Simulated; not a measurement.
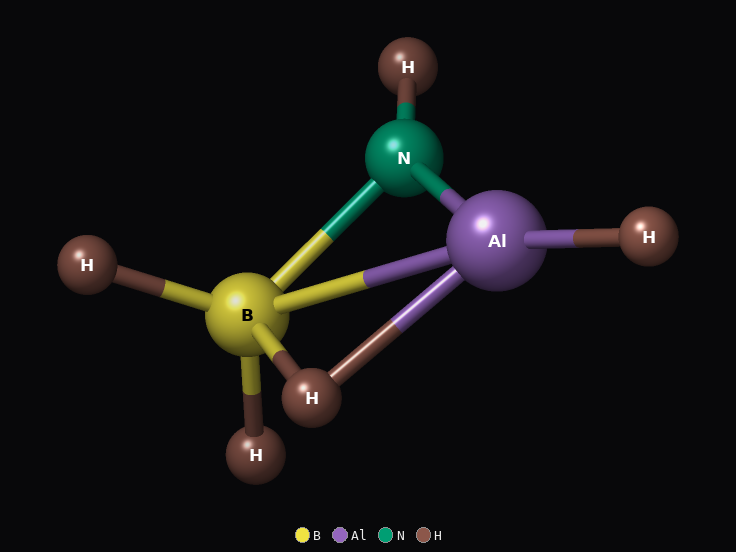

Computed geometry: PBE0-D4/def2-TZVP optimisation. No frequency run is at hand to confirm it as a minimum. Level of theory: RKS PBE0-D4/def2-TZVPP.

Question: What is the HOMO energy (Kohn–Sham orbital)?

Answer: −6.47 eV.

Question: Estimate the dispersion correction.

Answer: −9.6 kJ/mol.

Question: Estimate the HOMO–LUMO gap.

Answer: 5.29 eV.

Timing: the PBE0-D4/def2-TZVPP run behind this (8 atoms in its input) took 2.3 s on 2 threads of Intel Xeon Platinum 8259CL. The host was shared, so the time is rough. The program was a development build.
